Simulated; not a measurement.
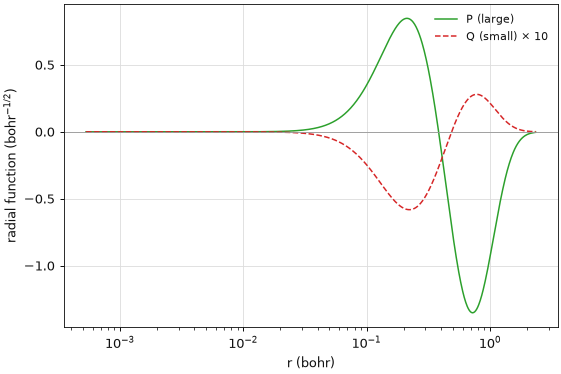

Am²⁹⁺ (Z = 95, 66 electrons); electrons: [Kr] 4d10 4f14 5s2 5p3 5f1 (open shells shared over both j by 2j + 1). Method: Dirac Kohn-Sham, PBE, spin-unpolarised, spherical densities, finite nucleus; computed with the in-house radial solver.

```
Z 95
configuration [Kr] 4d10 4f14 5s2 5p3 5f1
relativity Dirac
functional pbe,pbe
spin unpolarised
j_filling average
nucleus finite rms 5.9048 fm
c 137.035999084
```

The plot shows the large and small radial components of the 5f7/2 spinor.

Q: Describe it and give its main numbers.

Answer: The spinor has κ = −4: the large component has l = 3 and 1 radial node (r = 0.384 bohr), the small one has l = 4. The small component carries 0.10 % of the norm; ⟨r⟩ = 0.743 bohr and the eigenvalue is −642.7 eV.

The run behind this took 0.14 s of wall time on one thread (processor not recorded).
